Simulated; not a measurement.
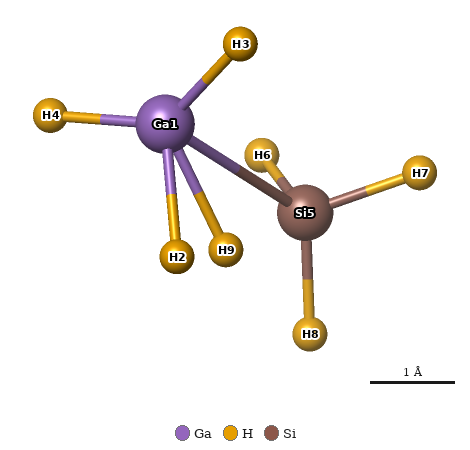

*The input geometry (ball-and-stick view, seen at a tilt; atoms are numbered from 1 in the order of the input). Sticks mark near contacts.*

Bond lengths as drawn: Ga–H 1.55 to 1.74 Å, Ga–Si 2.73 Å and H–Si 1.48 to 1.49 Å.

GaSiH7: molecular dynamics (part 1 of 3)

System: GaSiH7.
Method: RHF/def2-SVP.

It belongs to a series of runs on one base structure; here: dynamics from the highest image of the converged band. Figures and captions count atoms from 1; the log counts them from 0 in places.

Log
```
Engine: dft, aarch64-unknown-linux-gnu
Functional definition: HF
  exchange = exact_x
  correlation = 0
904 factors; integrals over basis functions are off by at most 2.6e-4 eV
mean field evaluation 1: about -60293.6367 eV, gradient 1.4e1 eV
mean field evaluation 2: about -60293.6380 eV, gradient 1.4e1 eV
mean field evaluation 4: about -60294.6405 eV, gradient 2.9e0 eV
mean field evaluation 8: about -60294.6556 eV, gradient 5.5e-4 eV
mean field -60294.65563318 eV, -2215.7877253340 hartree, gradient 1.6e-5 eV, S^2 0.000000; 0 other end points of the search recorded, 0 dependent functions left out
the calculation of the forces begins
reference -60294.65563318 eV, -2215.7877253340 hartree; 26, 26 occupied and 59, 59 virtual orbitals, 904 factors
md step     0: t =     0.00 fs  T =   300.0 K  F+E_penalty+E_count = -60294.65563318 eV  E_kin = 0.271446 eV  conserved = -60294.38418719 eV  (26 SCF iters)
these checks for a lower state are left out or cut short: starts, cluster_reference, orbital_swaps, neighbouring_geometries, increment
904 factors; integrals over basis functions are off by at most 2.6e-4 eV
mean field evaluation 16: about -60294.6519 eV, gradient 3.4e-5 eV
mean field -60294.65193358 eV, -2215.7875893763 hartree, gradient 3.4e-5 eV, S^2 0.000000; 0 other end points of the search recorded, 0 dependent functions left out
the calculation of the forces begins
reference -60294.65193358 eV, -2215.7875893763 hartree; 26, 26 occupied and 59, 59 virtual orbitals, 904 factors
md step     1: t =     0.50 fs  T =   295.9 K  F+E_penalty+E_count = -60294.65193358 eV  E_kin = 0.267766 eV  conserved = -60294.38416747 eV  (22 SCF iters)
[... from here on the SCF iterations and repeated set-up lines of each step are left out, up to the last step ...]
md step     2: t =     1.00 fs  T =   283.9 K  F+E_penalty+E_count = -60294.64097675 eV  E_kin = 0.256903 eV  conserved = -60294.38407359 eV  (22 SCF iters)
md step     3: t =     1.50 fs  T =   265.7 K  F+E_penalty+E_count = -60294.62432088 eV  E_kin = 0.240405 eV  conserved = -60294.38391584 eV  (23 SCF iters)
md step     4: t =     2.00 fs  T =   244.0 K  F+E_penalty+E_count = -60294.60451432 eV  E_kin = 0.220796 eV  conserved = -60294.38371876 eV  (22 SCF iters)
md step     5: t =     2.50 fs  T =   222.4 K  F+E_penalty+E_count = -60294.58471130 eV  E_kin = 0.201196 eV  conserved = -60294.38351571 eV  (22 SCF iters)
md step     6: t =     3.00 fs  T =   204.2 K  F+E_penalty+E_count = -60294.56813946 eV  E_kin = 0.184796 eV  conserved = -60294.38334346 eV  (22 SCF iters)
md step     7: t =     3.50 fs  T =   192.6 K  F+E_penalty+E_count = -60294.55752418 eV  E_kin = 0.174291 eV  conserved = -60294.38323291 eV  (22 SCF iters)
md step     8: t =     4.00 fs  T =   189.5 K  F+E_penalty+E_count = -60294.55461812 eV  E_kin = 0.171419 eV  conserved = -60294.38319883 eV  (22 SCF iters)
md step     9: t =     4.50 fs  T =   195.3 K  F+E_penalty+E_count = -60294.55997735 eV  E_kin = 0.176743 eV  conserved = -60294.38323474 eV  (22 SCF iters)
md step    10: t =     5.00 fs  T =   209.7 K  F+E_penalty+E_count = -60294.57305910 eV  E_kin = 0.189744 eV  conserved = -60294.38331514 eV  (23 SCF iters)
md step    11: t =     5.50 fs  T =   231.2 K  F+E_penalty+E_count = -60294.59261595 eV  E_kin = 0.209214 eV  conserved = -60294.38340218 eV  (23 SCF iters)
md step    12: t =     6.00 fs  T =   258.4 K  F+E_penalty+E_count = -60294.61728057 eV  E_kin = 0.233823 eV  conserved = -60294.38345741 eV  (23 SCF iters)
md step    13: t =     6.50 fs  T =   290.4 K  F+E_penalty+E_count = -60294.64618253 eV  E_kin = 0.262735 eV  conserved = -60294.38344790 eV  (21 SCF iters)
md step    14: t =     7.00 fs  T =   327.3 K  F+E_penalty+E_count = -60294.67946761 eV  E_kin = 0.296110 eV  conserved = -60294.38335770 eV  (22 SCF iters)
md step    15: t =     7.50 fs  T =   370.7 K  F+E_penalty+E_count = -60294.71859710 eV  E_kin = 0.335410 eV  conserved = -60294.38318746 eV  (22 SCF iters)
md step    16: t =     8.00 fs  T =   423.7 K  F+E_penalty+E_count = -60294.76637025 eV  E_kin = 0.383408 eV  conserved = -60294.38296270 eV  (22 SCF iters)
md step    17: t =     8.50 fs  T =   490.5 K  F+E_penalty+E_count = -60294.82658644 eV  E_kin = 0.443850 eV  conserved = -60294.38273677 eV  (22 SCF iters)
md step    18: t =     9.00 fs  T =   575.5 K  F+E_penalty+E_count = -60294.90327911 eV  E_kin = 0.520681 eV  conserved = -60294.38259798 eV  (22 SCF iters)
md step    19: t =     9.50 fs  T =   681.7 K  F+E_penalty+E_count = -60294.99944450 eV  E_kin = 0.616776 eV  conserved = -60294.38266844 eV  (22 SCF iters)
md step    20: t =    10.00 fs  T =   809.2 K  F+E_penalty+E_count = -60295.11527446 eV  E_kin = 0.732184 eV  conserved = -60294.38309001 eV  (22 SCF iters)
md step    21: t =    10.50 fs  T =   952.8 K  F+E_penalty+E_count = -60295.24609363 eV  E_kin = 0.862097 eV  conserved = -60294.38399661 eV  (22 SCF iters)
md step    22: t =    11.00 fs  T =  1099.7 K  F+E_penalty+E_count = -60295.38050025 eV  E_kin = 0.995051 eV  conserved = -60294.38544941 eV  (21 SCF iters)
md step    23: t =    11.50 fs  T =  1229.4 K  F+E_penalty+E_count = -60295.49969650 eV  E_kin = 1.112360 eV  conserved = -60294.38733616 eV  (25 SCF iters)
md step    24: t =    12.00 fs  T =  1315.5 K  F+E_penalty+E_count = -60295.57955193 eV  E_kin = 1.190316 eV  conserved = -60294.38923606 eV  (20 SCF iters)
md step    25: t =    12.50 fs  T =  1334.0 K  F+E_penalty+E_count = -60295.59732553 eV  E_kin = 1.206994 eV  conserved = -60294.39033124 eV  (20 SCF iters)
md step    26: t =    13.00 fs  T =  1275.8 K  F+E_penalty+E_count = -60295.54398639 eV  E_kin = 1.154405 eV  conserved = -60294.38958143 eV  (20 SCF iters)
md step    27: t =    13.50 fs  T =  1163.0 K  F+E_penalty+E_count = -60295.43879678 eV  E_kin = 1.052341 eV  conserved = -60294.38645610 eV  (20 SCF iters)
md step    28: t =    14.00 fs  T =  1053.3 K  F+E_penalty+E_count = -60295.33507778 eV  E_kin = 0.953078 eV  conserved = -60294.38199933 eV  (20 SCF iters)
md step    29: t =    14.50 fs  T =  1021.0 K  F+E_penalty+E_count = -60295.30272438 eV  E_kin = 0.923786 eV  conserved = -60294.37893887 eV  (20 SCF iters)
md step    30: t =    15.00 fs  T =  1114.4 K  F+E_penalty+E_count = -60295.38802440 eV  E_kin = 1.008377 eV  conserved = -60294.37964781 eV  (20 SCF iters)
md step    31: t =    15.50 fs  T =  1322.3 K  F+E_penalty+E_count = -60295.58014683 eV  E_kin = 1.196443 eV  conserved = -60294.38370417 eV  (20 SCF iters)
md step    32: t =    16.00 fs  T =  1579.1 K  F+E_penalty+E_count = -60295.81714440 eV  E_kin = 1.428806 eV  conserved = -60294.38833805 eV  (20 SCF iters)
md step    33: t =    16.50 fs  T =  1806.2 K  F+E_penalty+E_count = -60296.02545757 eV  E_kin = 1.634326 eV  conserved = -60294.39113112 eV  (20 SCF iters)
md step    34: t =    17.00 fs  T =  1950.4 K  F+E_penalty+E_count = -60296.15629707 eV  E_kin = 1.764787 eV  conserved = -60294.39151022 eV  (20 SCF iters)
md step    35: t =    17.50 fs  T =  1996.3 K  F+E_penalty+E_count = -60296.19653299 eV  E_kin = 1.806314 eV  conserved = -60294.39021896 eV  (20 SCF iters)
md step    36: t =    18.00 fs  T =  1957.7 K  F+E_penalty+E_count = -60296.15961400 eV  E_kin = 1.771356 eV  conserved = -60294.38825827 eV  (20 SCF iters)
md step    37: t =    18.50 fs  T =  1862.1 K  F+E_penalty+E_count = -60296.07123424 eV  E_kin = 1.684905 eV  conserved = -60294.38632886 eV  (20 SCF iters)
md step    38: t =    19.00 fs  T =  1739.2 K  F+E_penalty+E_count = -60295.95846981 eV  E_kin = 1.573694 eV  conserved = -60294.38477586 eV  (20 SCF iters)
md step    39: t =    19.50 fs  T =  1613.8 K  F+E_penalty+E_count = -60295.84393526 eV  E_kin = 1.460220 eV  conserved = -60294.38371485 eV  (20 SCF iters)
md step    40: t =    20.00 fs  T =  1503.5 K  F+E_penalty+E_count = -60295.74351058 eV  E_kin = 1.360377 eV  conserved = -60294.38313381 eV  (20 SCF iters)
md step    41: t =    20.50 fs  T =  1418.1 K  F+E_penalty+E_count = -60295.66612531 eV  E_kin = 1.283168 eV  conserved = -60294.38295748 eV  (20 SCF iters)
md step    42: t =    21.00 fs  T =  1361.2 K  F+E_penalty+E_count = -60295.61466990 eV  E_kin = 1.231597 eV  conserved = -60294.38307339 eV  (20 SCF iters)
md step    43: t =    21.50 fs  T =  1330.9 K  F+E_penalty+E_count = -60295.58754567 eV  E_kin = 1.204187 eV  conserved = -60294.38335879 eV  (20 SCF iters)
md step    44: t =    22.00 fs  T =  1322.6 K  F+E_penalty+E_count = -60295.58045222 eV  E_kin = 1.196751 eV  conserved = -60294.38370091 eV  (20 SCF iters)
md step    45: t =    22.50 fs  T =  1330.7 K  F+E_penalty+E_count = -60295.58806551 eV  E_kin = 1.204050 eV  conserved = -60294.38401582 eV  (20 SCF iters)
md step    46: t =    23.00 fs  T =  1349.5 K  F+E_penalty+E_count = -60295.60532272 eV  E_kin = 1.221065 eV  conserved = -60294.38425771 eV  (20 SCF iters)
md step    47: t =    23.50 fs  T =  1374.6 K  F+E_penalty+E_count = -60295.62816451 eV  E_kin = 1.243748 eV  conserved = -60294.38441632 eV  (20 SCF iters)
md step    48: t =    24.00 fs  T =  1402.7 K  F+E_penalty+E_count = -60295.65373035 eV  E_kin = 1.269218 eV  conserved = -60294.38451268 eV  (23 SCF iters)
md step    49: t =    24.50 fs  T =  1431.8 K  F+E_penalty+E_count = -60295.68008835 eV  E_kin = 1.295500 eV  conserved = -60294.38458810 eV  (20 SCF iters)
md step    50: t =    25.00 fs  T =  1459.9 K  F+E_penalty+E_count = -60295.70565544 eV  E_kin = 1.320963 eV  conserved = -60294.38469194 eV  (20 SCF iters)
md step    51: t =    25.50 fs  T =  1485.0 K  F+E_penalty+E_count = -60295.72849625 eV  E_kin = 1.343627 eV  conserved = -60294.38486876 eV  (20 SCF iters)
md step    52: t =    26.00 fs  T =  1503.7 K  F+E_penalty+E_count = -60295.74571504 eV  E_kin = 1.360578 eV  conserved = -60294.38513748 eV  (20 SCF iters)
md step    53: t =    26.50 fs  T =  1511.6 K  F+E_penalty+E_count = -60295.75320985 eV  E_kin = 1.367727 eV  conserved = -60294.38548259 eV  (20 SCF iters)
md step    54: t =    27.00 fs  T =  1503.3 K  F+E_penalty+E_count = -60295.74602033 eV  E_kin = 1.360193 eV  conserved = -60294.38582771 eV  (20 SCF iters)
md step    55: t =    27.50 fs  T =  1473.8 K  F+E_penalty+E_count = -60295.71952545 eV  E_kin = 1.333487 eV  conserved = -60294.38603812 eV  (20 SCF iters)
md step    56: t =    28.00 fs  T =  1420.8 K  F+E_penalty+E_count = -60295.67148718 eV  E_kin = 1.285544 eV  conserved = -60294.38594355 eV  (20 SCF iters)
md step    57: t =    28.50 fs  T =  1347.3 K  F+E_penalty+E_count = -60295.60451644 eV  E_kin = 1.219107 eV  conserved = -60294.38540953 eV  (20 SCF iters)
md step    58: t =    29.00 fs  T =  1263.7 K  F+E_penalty+E_count = -60295.52785132 eV  E_kin = 1.143398 eV  conserved = -60294.38445373 eV  (20 SCF iters)
md step    59: t =    29.50 fs  T =  1186.4 K  F+E_penalty+E_count = -60295.45682803 eV  E_kin = 1.073504 eV  conserved = -60294.38332397 eV  (20 SCF iters)
md step    60: t =    30.00 fs  T =  1134.5 K  F+E_penalty+E_count = -60295.40897631 eV  E_kin = 1.026524 eV  conserved = -60294.38245199 eV  (20 SCF iters)
md step    61: t =    30.50 fs  T =  1122.2 K  F+E_penalty+E_count = -60295.39760118 eV  E_kin = 1.015376 eV  conserved = -60294.38222488 eV  (20 SCF iters)
md step    62: t =    31.00 fs  T =  1153.1 K  F+E_penalty+E_count = -60295.42610973 eV  E_kin = 1.043377 eV  conserved = -60294.38273230 eV  (21 SCF iters)
md step    63: t =    31.50 fs  T =  1219.0 K  F+E_penalty+E_count = -60295.48666548 eV  E_kin = 1.102959 eV  conserved = -60294.38370694 eV  (20 SCF iters)
md step    64: t =    32.00 fs  T =  1303.4 K  F+E_penalty+E_count = -60295.56404657 eV  E_kin = 1.179333 eV  conserved = -60294.38471390 eV  (21 SCF iters)
md step    65: t =    32.50 fs  T =  1388.9 K  F+E_penalty+E_count = -60295.64207159 eV  E_kin = 1.256662 eV  conserved = -60294.38540969 eV  (21 SCF iters)
md step    66: t =    33.00 fs  T =  1462.4 K  F+E_penalty+E_count = -60295.70884911 eV  E_kin = 1.323173 eV  conserved = -60294.38567641 eV  (21 SCF iters)
md step    67: t =    33.50 fs  T =  1517.7 K  F+E_penalty+E_count = -60295.75880982 eV  E_kin = 1.373220 eV  conserved = -60294.38558957 eV  (21 SCF iters)
md step    68: t =    34.00 fs  T =  1554.5 K  F+E_penalty+E_count = -60295.79185205 eV  E_kin = 1.406545 eV  conserved = -60294.38530726 eV  (20 SCF iters)
md step    69: t =    34.50 fs  T =  1576.2 K  F+E_penalty+E_count = -60295.81112600 eV  E_kin = 1.426148 eV  conserved = -60294.38497796 eV  (21 SCF iters)
md step    70: t =    35.00 fs  T =  1587.2 K  F+E_penalty+E_count = -60295.82083673 eV  E_kin = 1.436141 eV  conserved = -60294.38469567 eV  (20 SCF iters)
md step    71: t =    35.50 fs  T =  1591.8 K  F+E_penalty+E_count = -60295.82477533 eV  E_kin = 1.440278 eV  conserved = -60294.38449773 eV  (27 SCF iters)
md step    72: t =    36.00 fs  T =  1592.9 K  F+E_penalty+E_count = -60295.82568328 eV  E_kin = 1.441305 eV  conserved = -60294.38437861 eV  (21 SCF iters)
md step    73: t =    36.50 fs  T =  1592.5 K  F+E_penalty+E_count = -60295.82525926 eV  E_kin = 1.440947 eV  conserved = -60294.38431183 eV  (21 SCF iters)
md step    74: t =    37.00 fs  T =  1591.8 K  F+E_penalty+E_count = -60295.82451787 eV  E_kin = 1.440254 eV  conserved = -60294.38426418 eV  (21 SCF iters)
md step    75: t =    37.50 fs  T =  1591.5 K  F+E_penalty+E_count = -60295.82425684 eV  E_kin = 1.440048 eV  conserved = -60294.38420858 eV  (20 SCF iters)
md step    76: t =    38.00 fs  T =  1592.9 K  F+E_penalty+E_count = -60295.82544250 eV  E_kin = 1.441312 eV  conserved = -60294.38413000 eV  (20 SCF iters)
md step    77: t =    38.50 fs  T =  1597.4 K  F+E_penalty+E_count = -60295.82940305 eV  E_kin = 1.445371 eV  conserved = -60294.38403226 eV  (20 SCF iters)
md step    78: t =    39.00 fs  T =  1606.8 K  F+E_penalty+E_count = -60295.83776286 eV  E_kin = 1.453828 eV  conserved = -60294.38393438 eV  (20 SCF iters)
md step    79: t =    39.50 fs  T =  1622.7 K  F+E_penalty+E_count = -60295.85213111 eV  E_kin = 1.468261 eV  conserved = -60294.38387037 eV  (20 SCF iters)
md step    80: t =    40.00 fs  T =  1646.4 K  F+E_penalty+E_count = -60295.87358663 eV  E_kin = 1.489704 eV  conserved = -60294.38388258 eV  (20 SCF iters)
md step    81: t =    40.50 fs  T =  1677.7 K  F+E_penalty+E_count = -60295.90205125 eV  E_kin = 1.518042 eV  conserved = -60294.38400914 eV  (20 SCF iters)
md step    82: t =    41.00 fs  T =  1714.6 K  F+E_penalty+E_count = -60295.93569030 eV  E_kin = 1.551406 eV  conserved = -60294.38428409 eV  (20 SCF iters)
md step    83: t =    41.50 fs  T =  1752.5 K  F+E_penalty+E_count = -60295.97045737 eV  E_kin = 1.585734 eV  conserved = -60294.38472295 eV  (21 SCF iters)
md step    84: t =    42.00 fs  T =  1784.5 K  F+E_penalty+E_count = -60295.99997201 eV  E_kin = 1.614668 eV  conserved = -60294.38530368 eV  (20 SCF iters)
md step    85: t =    42.50 fs  T =  1801.5 K  F+E_penalty+E_count = -60296.01597816 eV  E_kin = 1.630032 eV  conserved = -60294.38594580 eV  (20 SCF iters)
md step    86: t =    43.00 fs  T =  1794.0 K  F+E_penalty+E_count = -60296.00970123 eV  E_kin = 1.623214 eV  conserved = -60294.38648680 eV  (20 SCF iters)
md step    87: t =    43.50 fs  T =  1754.7 K  F+E_penalty+E_count = -60295.97440178 eV  E_kin = 1.587717 eV  conserved = -60294.38668497 eV  (20 SCF iters)
md step    88: t =    44.00 fs  T =  1682.9 K  F+E_penalty+E_count = -60295.90899806 eV  E_kin = 1.522712 eV  conserved = -60294.38628620 eV  (21 SCF iters)
md step    89: t =    44.50 fs  T =  1587.5 K  F+E_penalty+E_count = -60295.82161835 eV  E_kin = 1.436427 eV  conserved = -60294.38519161 eV  (20 SCF iters)
md step    90: t =    45.00 fs  T =  1488.6 K  F+E_penalty+E_count = -60295.73061111 eV  E_kin = 1.346957 eV  conserved = -60294.38365370 eV  (20 SCF iters)
md step    91: t =    45.50 fs  T =  1412.4 K  F+E_penalty+E_count = -60295.66031748 eV  E_kin = 1.278010 eV  conserved = -60294.38230712 eV  (20 SCF iters)
md step    92: t =    46.00 fs  T =  1381.1 K  F+E_penalty+E_count = -60295.63148251 eV  E_kin = 1.249631 eV  conserved = -60294.38185146 eV  (21 SCF iters)
md step    93: t =    46.50 fs  T =  1401.9 K  F+E_penalty+E_count = -60295.65099142 eV  E_kin = 1.268433 eV  conserved = -60294.38255851 eV  (22 SCF iters)
md step    94: t =    47.00 fs  T =  1463.2 K  F+E_penalty+E_count = -60295.70796749 eV  E_kin = 1.323923 eV  conserved = -60294.38404494 eV  (22 SCF iters)
md step    95: t =    47.50 fs  T =  1540.4 K  F+E_penalty+E_count = -60295.77931531 eV  E_kin = 1.393741 eV  conserved = -60294.38557459 eV  (22 SCF iters)
md step    96: t =    48.00 fs  T =  1607.0 K  F+E_penalty+E_count = -60295.84056353 eV  E_kin = 1.454008 eV  conserved = -60294.38655577 eV  (21 SCF iters)
md step    97: t =    48.50 fs  T =  1644.7 K  F+E_penalty+E_count = -60295.87493004 eV  E_kin = 1.488130 eV  conserved = -60294.38679991 eV  (21 SCF iters)
```

The run behind this (9 atoms in its input) took 4.7 min of wall time on one thread of Arm Neoverse V1, with a peak memory of 0.16 GiB. Command: `dft run input.yaml --threads 1 --pin off --max-ram 2048MiB --backend cpu --events-out ev --progress --plain --runs-dir out`. The host was shared with other jobs. The program was a development build.
